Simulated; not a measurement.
Molecular dynamics of GaHCl$_{3}$F (part 1 of 3)

GaHCl$_{3}$F, computed with RKS PBE0/def2-SVP.

It belongs to a series of runs on one base structure; here: dynamics from the highest image of the converged band. Figures and captions count atoms from 1; the log counts them from 0 in places.

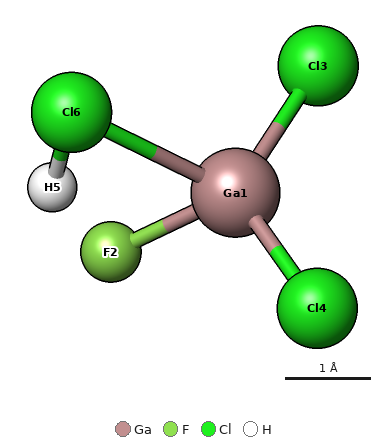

Figure 1. The input geometry (ball-and-stick view, seen at a tilt; atoms are numbered from 1 in the order of the input). Sticks mark near contacts. Bond lengths as drawn: Cl–Ga 2.12 to 2.45 Å, Cl–H 1.41 Å and F–Ga 1.85 Å.

### Key numbers

```json
{"quantity": "outcome", "value": "finished"}
{"quantity": "mean temperature over the second half", "value": "676 K"}
{"quantity": "trajectory", "value": "200 steps, 100 fs"}
{"quantity": "ensemble", "value": "nve"}
{"quantity": "temperature in the input", "value": "300.0 K"}
{"quantity": "time step", "value": "0.5 fs"}
{"quantity": "potential energy (last step)", "value": "−92641.4307 eV"}
{"quantity": "mean-field energy (last step)", "value": "−92641.4307 eV"}
{"quantity": "largest force (length of the vector) (last step)", "value": "1.210 eV/Å"}
{"quantity": "hardware", "value": "2 threads of Intel Xeon (Sapphire Rapids), 16 GiB of memory available, shared host"}
{"quantity": "wall time", "value": "7.5 min (CPU time 14 min)"}
{"quantity": "peak memory", "value": "0.29 GiB"}
```

### Notes

So short a trajectory is not equilibrated.

### Input
```yaml
crystal:
  periodic: [false, false, false]
  atoms:
    - { symbol: Ga, position_ang: [-0.21661, -0.562244, 0.145931] }
    - { symbol: F, position_ang: [-1.028097, 0.951692, -0.541518] }
    - { symbol: Cl, position_ang: [0.08518, -2.091548, -1.29269] }
    - { symbol: Cl, position_ang: [-0.649415, -0.902055, 2.194525] }
    - { symbol: H, position_ang: [0.251424, 1.483815, -0.452731] }
    - { symbol: Cl, position_ang: [1.557518, 1.120242, -0.053518] }
basis:
  gaussian: { orbitals: def2-SVP }
hamiltonian:
  xc: pbe0
md:
  timestep: 0.5
  n_steps: 200
  ensemble: nve
  temperature: 300.0
  initial_velocities: maxwell_boltzmann
  seed: 8582
```

Command:
```bash
dft run input.yaml --threads 2 --pin off --max-ram 3072MiB --backend cpu --events-out ev --progress --plain --runs-dir out
```

### Output
```
Engine: dft, x86_64-unknown-linux-gnu
Functional definition: PBE0
  parameter a = 0.25
  parameter kappa = 0.804
  parameter beta = 0.06672455060314922
  exchange = (1 - a)*pbe_x(kappa = kappa, mu = beta*pi^2/3) + a*exact_x
  correlation = pbe_c(beta = beta)
1032 factors; integrals over basis functions are off by at most 4.4e-4 eV
mean field evaluation 1: about -92639.0435 eV, gradient 3.7e1 eV
mean field evaluation 2: about -92635.4331 eV, gradient 6.2e1 eV
mean field evaluation 4: about -92641.3102 eV, gradient 1.9e0 eV
mean field evaluation 8: about -92641.3221 eV, gradient 5.6e-2 eV
mean field -92641.32211270 eV, -3404.5057930983 hartree, gradient 3.1e-5 eV, S^2 0.000000; 0 other end points of the search recorded, 0 dependent functions left out
the calculation of the forces begins
reference -92641.32213948 eV, -3404.5057940823 hartree; 46, 46 occupied and 59, 59 virtual orbitals, 1032 factors
md step     0: t =     0.00 fs  T =   300.0 K  F+E_penalty+E_count = -92641.32211270 eV  E_kin = 0.155112 eV  conserved = -92641.16700070 eV  (24 SCF iters)
these checks for a lower state are left out or cut short: starts, cluster_reference, orbital_swaps, neighbouring_geometries, increment
1032 factors; integrals over basis functions are off by at most 4.4e-4 eV
mean field evaluation 16: about -92641.3148 eV, gradient 2.6e-1 eV
mean field -92641.32202859 eV, -3404.5057900073 hartree, gradient 7.5e-6 eV, S^2 0.000000; 0 other end points of the search recorded, 0 dependent functions left out
the calculation of the forces begins
reference -92641.32205537 eV, -3404.5057909913 hartree; 46, 46 occupied and 59, 59 virtual orbitals, 1032 factors
md step     1: t =     0.50 fs  T =   299.8 K  F+E_penalty+E_count = -92641.32202859 eV  E_kin = 0.155028 eV  conserved = -92641.16700031 eV  (22 SCF iters)
[... from here on the SCF iterations and repeated set-up lines of each step are left out, up to the last step ...]
md step     2: t =     1.00 fs  T =   299.3 K  F+E_penalty+E_count = -92641.32175105 eV  E_kin = 0.154751 eV  conserved = -92641.16699963 eV  (23 SCF iters)
md step     3: t =     1.50 fs  T =   298.4 K  F+E_penalty+E_count = -92641.32129061 eV  E_kin = 0.154292 eV  conserved = -92641.16699871 eV  (23 SCF iters)
md step     4: t =     2.00 fs  T =   297.2 K  F+E_penalty+E_count = -92641.32066162 eV  E_kin = 0.153664 eV  conserved = -92641.16699762 eV  (23 SCF iters)
md step     5: t =     2.50 fs  T =   295.7 K  F+E_penalty+E_count = -92641.31988126 eV  E_kin = 0.152885 eV  conserved = -92641.16699652 eV  (23 SCF iters)
md step     6: t =     3.00 fs  T =   293.9 K  F+E_penalty+E_count = -92641.31896810 eV  E_kin = 0.151973 eV  conserved = -92641.16699528 eV  (22 SCF iters)
md step     7: t =     3.50 fs  T =   291.9 K  F+E_penalty+E_count = -92641.31794172 eV  E_kin = 0.150948 eV  conserved = -92641.16699407 eV  (22 SCF iters)
md step     8: t =     4.00 fs  T =   289.8 K  F+E_penalty+E_count = -92641.31682156 eV  E_kin = 0.149829 eV  conserved = -92641.16699288 eV  (22 SCF iters)
md step     9: t =     4.50 fs  T =   287.5 K  F+E_penalty+E_count = -92641.31562666 eV  E_kin = 0.148635 eV  conserved = -92641.16699173 eV  (23 SCF iters)
md step    10: t =     5.00 fs  T =   285.1 K  F+E_penalty+E_count = -92641.31437548 eV  E_kin = 0.147385 eV  conserved = -92641.16699060 eV  (23 SCF iters)
md step    11: t =     5.50 fs  T =   282.6 K  F+E_penalty+E_count = -92641.31308616 eV  E_kin = 0.146097 eV  conserved = -92641.16698947 eV  (23 SCF iters)
md step    12: t =     6.00 fs  T =   280.0 K  F+E_penalty+E_count = -92641.31177691 eV  E_kin = 0.144789 eV  conserved = -92641.16698829 eV  (23 SCF iters)
md step    13: t =     6.50 fs  T =   277.5 K  F+E_penalty+E_count = -92641.31046659 eV  E_kin = 0.143480 eV  conserved = -92641.16698701 eV  (23 SCF iters)
md step    14: t =     7.00 fs  T =   275.0 K  F+E_penalty+E_count = -92641.30917510 eV  E_kin = 0.142190 eV  conserved = -92641.16698538 eV  (23 SCF iters)
md step    15: t =     7.50 fs  T =   272.6 K  F+E_penalty+E_count = -92641.30792486 eV  E_kin = 0.140941 eV  conserved = -92641.16698383 eV  (23 SCF iters)
md step    16: t =     8.00 fs  T =   270.3 K  F+E_penalty+E_count = -92641.30673981 eV  E_kin = 0.139758 eV  conserved = -92641.16698211 eV  (22 SCF iters)
md step    17: t =     8.50 fs  T =   268.2 K  F+E_penalty+E_count = -92641.30564648 eV  E_kin = 0.138666 eV  conserved = -92641.16698023 eV  (22 SCF iters)
md step    18: t =     9.00 fs  T =   266.3 K  F+E_penalty+E_count = -92641.30467391 eV  E_kin = 0.137696 eV  conserved = -92641.16697837 eV  (22 SCF iters)
md step    19: t =     9.50 fs  T =   264.7 K  F+E_penalty+E_count = -92641.30385273 eV  E_kin = 0.136876 eV  conserved = -92641.16697624 eV  (23 SCF iters)
md step    20: t =    10.00 fs  T =   263.5 K  F+E_penalty+E_count = -92641.30321572 eV  E_kin = 0.136242 eV  conserved = -92641.16697418 eV  (23 SCF iters)
md step    21: t =    10.50 fs  T =   262.7 K  F+E_penalty+E_count = -92641.30279612 eV  E_kin = 0.135824 eV  conserved = -92641.16697196 eV  (24 SCF iters)
md step    22: t =    11.00 fs  T =   262.4 K  F+E_penalty+E_count = -92641.30262792 eV  E_kin = 0.135658 eV  conserved = -92641.16696978 eV  (22 SCF iters)
md step    23: t =    11.50 fs  T =   262.6 K  F+E_penalty+E_count = -92641.30274456 eV  E_kin = 0.135777 eV  conserved = -92641.16696764 eV  (23 SCF iters)
md step    24: t =    12.00 fs  T =   263.4 K  F+E_penalty+E_count = -92641.30317852 eV  E_kin = 0.136213 eV  conserved = -92641.16696550 eV  (23 SCF iters)
md step    25: t =    12.50 fs  T =   265.0 K  F+E_penalty+E_count = -92641.30396088 eV  E_kin = 0.136997 eV  conserved = -92641.16696338 eV  (26 SCF iters)
md step    26: t =    13.00 fs  T =   267.2 K  F+E_penalty+E_count = -92641.30512116 eV  E_kin = 0.138159 eV  conserved = -92641.16696169 eV  (26 SCF iters)
md step    27: t =    13.50 fs  T =   270.2 K  F+E_penalty+E_count = -92641.30668595 eV  E_kin = 0.139726 eV  conserved = -92641.16696019 eV  (27 SCF iters)
md step    28: t =    14.00 fs  T =   274.1 K  F+E_penalty+E_count = -92641.30867937 eV  E_kin = 0.141720 eV  conserved = -92641.16695901 eV  (27 SCF iters)
md step    29: t =    14.50 fs  T =   278.8 K  F+E_penalty+E_count = -92641.31112206 eV  E_kin = 0.144164 eV  conserved = -92641.16695822 eV  (27 SCF iters)
md step    30: t =    15.00 fs  T =   284.5 K  F+E_penalty+E_count = -92641.31403024 eV  E_kin = 0.147072 eV  conserved = -92641.16695796 eV  (27 SCF iters)
md step    31: t =    15.50 fs  T =   291.0 K  F+E_penalty+E_count = -92641.31741402 eV  E_kin = 0.150456 eV  conserved = -92641.16695832 eV  (28 SCF iters)
md step    32: t =    16.00 fs  T =   298.5 K  F+E_penalty+E_count = -92641.32127509 eV  E_kin = 0.154315 eV  conserved = -92641.16695978 eV  (27 SCF iters)
md step    33: t =    16.50 fs  T =   306.8 K  F+E_penalty+E_count = -92641.32560242 eV  E_kin = 0.158640 eV  conserved = -92641.16696282 eV  (28 SCF iters)
md step    34: t =    17.00 fs  T =   316.0 K  F+E_penalty+E_count = -92641.33036664 eV  E_kin = 0.163399 eV  conserved = -92641.16696800 eV  (27 SCF iters)
md step    35: t =    17.50 fs  T =   326.0 K  F+E_penalty+E_count = -92641.33551247 eV  E_kin = 0.168536 eV  conserved = -92641.16697609 eV  (26 SCF iters)
md step    36: t =    18.00 fs  T =   336.5 K  F+E_penalty+E_count = -92641.34094802 eV  E_kin = 0.173961 eV  conserved = -92641.16698718 eV  (26 SCF iters)
md step    37: t =    18.50 fs  T =   347.2 K  F+E_penalty+E_count = -92641.34653773 eV  E_kin = 0.179534 eV  conserved = -92641.16700362 eV  (26 SCF iters)
md step    38: t =    19.00 fs  T =   357.9 K  F+E_penalty+E_count = -92641.35208872 eV  E_kin = 0.185064 eV  conserved = -92641.16702510 eV  (26 SCF iters)
md step    39: t =    19.50 fs  T =   368.1 K  F+E_penalty+E_count = -92641.35735078 eV  E_kin = 0.190300 eV  conserved = -92641.16705113 eV  (25 SCF iters)
md step    40: t =    20.00 fs  T =   377.0 K  F+E_penalty+E_count = -92641.36202694 eV  E_kin = 0.194947 eV  conserved = -92641.16707960 eV  (24 SCF iters)
md step    41: t =    20.50 fs  T =   384.3 K  F+E_penalty+E_count = -92641.36580891 eV  E_kin = 0.198703 eV  conserved = -92641.16710603 eV  (26 SCF iters)
md step    42: t =    21.00 fs  T =   389.4 K  F+E_penalty+E_count = -92641.36844683 eV  E_kin = 0.201324 eV  conserved = -92641.16712297 eV  (25 SCF iters)
md step    43: t =    21.50 fs  T =   392.1 K  F+E_penalty+E_count = -92641.36985698 eV  E_kin = 0.202736 eV  conserved = -92641.16712104 eV  (25 SCF iters)
md step    44: t =    22.00 fs  T =   392.9 K  F+E_penalty+E_count = -92641.37025105 eV  E_kin = 0.203158 eV  conserved = -92641.16709265 eV  (25 SCF iters)
md step    45: t =    22.50 fs  T =   393.0 K  F+E_penalty+E_count = -92641.37023719 eV  E_kin = 0.203201 eV  conserved = -92641.16703619 eV  (25 SCF iters)
md step    46: t =    23.00 fs  T =   394.3 K  F+E_penalty+E_count = -92641.37081900 eV  E_kin = 0.203857 eV  conserved = -92641.16696234 eV  (25 SCF iters)
md step    47: t =    23.50 fs  T =   399.0 K  F+E_penalty+E_count = -92641.37321375 eV  E_kin = 0.206319 eV  conserved = -92641.16689487 eV  (26 SCF iters)
md step    48: t =    24.00 fs  T =   409.3 K  F+E_penalty+E_count = -92641.37848422 eV  E_kin = 0.211620 eV  conserved = -92641.16686401 eV  (26 SCF iters)
md step    49: t =    24.50 fs  T =   425.9 K  F+E_penalty+E_count = -92641.38709495 eV  E_kin = 0.220204 eV  conserved = -92641.16689053 eV  (26 SCF iters)
md step    50: t =    25.00 fs  T =   448.0 K  F+E_penalty+E_count = -92641.39861096 eV  E_kin = 0.231637 eV  conserved = -92641.16697438 eV  (26 SCF iters)
md step    51: t =    25.50 fs  T =   473.1 K  F+E_penalty+E_count = -92641.41172039 eV  E_kin = 0.244630 eV  conserved = -92641.16709054 eV  (26 SCF iters)
md step    52: t =    26.00 fs  T =   497.9 K  F+E_penalty+E_count = -92641.42461284 eV  E_kin = 0.257411 eV  conserved = -92641.16720223 eV  (26 SCF iters)
md step    53: t =    26.50 fs  T =   518.8 K  F+E_penalty+E_count = -92641.43553794 eV  E_kin = 0.268261 eV  conserved = -92641.16727723 eV  (26 SCF iters)
md step    54: t =    27.00 fs  T =   533.8 K  F+E_penalty+E_count = -92641.44330113 eV  E_kin = 0.276002 eV  conserved = -92641.16729902 eV  (26 SCF iters)
md step    55: t =    27.50 fs  T =   542.0 K  F+E_penalty+E_count = -92641.44752654 eV  E_kin = 0.280258 eV  conserved = -92641.16726861 eV  (26 SCF iters)
md step    56: t =    28.00 fs  T =   544.4 K  F+E_penalty+E_count = -92641.44865674 eV  E_kin = 0.281458 eV  conserved = -92641.16719864 eV  (26 SCF iters)
md step    57: t =    28.50 fs  T =   542.8 K  F+E_penalty+E_count = -92641.44776653 eV  E_kin = 0.280660 eV  conserved = -92641.16710668 eV  (26 SCF iters)
md step    58: t =    29.00 fs  T =   540.2 K  F+E_penalty+E_count = -92641.44629310 eV  E_kin = 0.279283 eV  conserved = -92641.16700980 eV  (26 SCF iters)
md step    59: t =    29.50 fs  T =   539.3 K  F+E_penalty+E_count = -92641.44576240 eV  E_kin = 0.278840 eV  conserved = -92641.16692284 eV  (25 SCF iters)
md step    60: t =    30.00 fs  T =   542.9 K  F+E_penalty+E_count = -92641.44754800 eV  E_kin = 0.280690 eV  conserved = -92641.16685829 eV  (22 SCF iters)
md step    61: t =    30.50 fs  T =   552.8 K  F+E_penalty+E_count = -92641.45266897 eV  E_kin = 0.285843 eV  conserved = -92641.16682638 eV  (22 SCF iters)
md step    62: t =    31.00 fs  T =   570.1 K  F+E_penalty+E_count = -92641.46162163 eV  E_kin = 0.294785 eV  conserved = -92641.16683690 eV  (26 SCF iters)
md step    63: t =    31.50 fs  T =   594.4 K  F+E_penalty+E_count = -92641.47423545 eV  E_kin = 0.307339 eV  conserved = -92641.16689663 eV  (27 SCF iters)
md step    64: t =    32.00 fs  T =   623.9 K  F+E_penalty+E_count = -92641.48957357 eV  E_kin = 0.322565 eV  conserved = -92641.16700879 eV  (25 SCF iters)
md step    65: t =    32.50 fs  T =   655.2 K  F+E_penalty+E_count = -92641.50591582 eV  E_kin = 0.338750 eV  conserved = -92641.16716567 eV  (25 SCF iters)
md step    66: t =    33.00 fs  T =   683.8 K  F+E_penalty+E_count = -92641.52091851 eV  E_kin = 0.353578 eV  conserved = -92641.16734092 eV  (25 SCF iters)
md step    67: t =    33.50 fs  T =   705.1 K  F+E_penalty+E_count = -92641.53206420 eV  E_kin = 0.364581 eV  conserved = -92641.16748271 eV  (25 SCF iters)
md step    68: t =    34.00 fs  T =   715.5 K  F+E_penalty+E_count = -92641.53747567 eV  E_kin = 0.369955 eV  conserved = -92641.16752056 eV  (25 SCF iters)
md step    69: t =    34.50 fs  T =   714.8 K  F+E_penalty+E_count = -92641.53696285 eV  E_kin = 0.369566 eV  conserved = -92641.16739692 eV  (25 SCF iters)
md step    70: t =    35.00 fs  T =   707.3 K  F+E_penalty+E_count = -92641.53280331 eV  E_kin = 0.365682 eV  conserved = -92641.16712178 eV  (25 SCF iters)
md step    71: t =    35.50 fs  T =   701.4 K  F+E_penalty+E_count = -92641.52946331 eV  E_kin = 0.362653 eV  conserved = -92641.16681079 eV  (25 SCF iters)
md step    72: t =    36.00 fs  T =   706.2 K  F+E_penalty+E_count = -92641.53178479 eV  E_kin = 0.365143 eV  conserved = -92641.16664177 eV  (26 SCF iters)
md step    73: t =    36.50 fs  T =   726.5 K  F+E_penalty+E_count = -92641.54234239 eV  E_kin = 0.375613 eV  conserved = -92641.16672891 eV  (22 SCF iters)
md step    74: t =    37.00 fs  T =   759.6 K  F+E_penalty+E_count = -92641.55978642 eV  E_kin = 0.392760 eV  conserved = -92641.16702598 eV  (26 SCF iters)
md step    75: t =    37.50 fs  T =   797.2 K  F+E_penalty+E_count = -92641.57953549 eV  E_kin = 0.412172 eV  conserved = -92641.16736319 eV  (26 SCF iters)
md step    76: t =    38.00 fs  T =   829.2 K  F+E_penalty+E_count = -92641.59628448 eV  E_kin = 0.428705 eV  conserved = -92641.16757942 eV  (26 SCF iters)
md step    77: t =    38.50 fs  T =   848.8 K  F+E_penalty+E_count = -92641.60645991 eV  E_kin = 0.438847 eV  conserved = -92641.16761271 eV  (27 SCF iters)
md step    78: t =    39.00 fs  T =   854.4 K  F+E_penalty+E_count = -92641.60926292 eV  E_kin = 0.441767 eV  conserved = -92641.16749548 eV  (27 SCF iters)
md step    79: t =    39.50 fs  T =   849.0 K  F+E_penalty+E_count = -92641.60628194 eV  E_kin = 0.438982 eV  conserved = -92641.16730005 eV  (25 SCF iters)
md step    80: t =    40.00 fs  T =   838.1 K  F+E_penalty+E_count = -92641.60042904 eV  E_kin = 0.433335 eV  conserved = -92641.16709448 eV  (27 SCF iters)
md step    81: t =    40.50 fs  T =   827.7 K  F+E_penalty+E_count = -92641.59488232 eV  E_kin = 0.427959 eV  conserved = -92641.16692311 eV  (31 SCF iters)
md step    82: t =    41.00 fs  T =   823.0 K  F+E_penalty+E_count = -92641.59233975 eV  E_kin = 0.425528 eV  conserved = -92641.16681134 eV  (24 SCF iters)
md step    83: t =    41.50 fs  T =   827.4 K  F+E_penalty+E_count = -92641.59457635 eV  E_kin = 0.427804 eV  conserved = -92641.16677259 eV  (24 SCF iters)
md step    84: t =    42.00 fs  T =   842.1 K  F+E_penalty+E_count = -92641.60220223 eV  E_kin = 0.435387 eV  conserved = -92641.16681488 eV  (24 SCF iters)
md step    85: t =    42.50 fs  T =   865.7 K  F+E_penalty+E_count = -92641.61453098 eV  E_kin = 0.447588 eV  conserved = -92641.16694250 eV  (30 SCF iters)
```
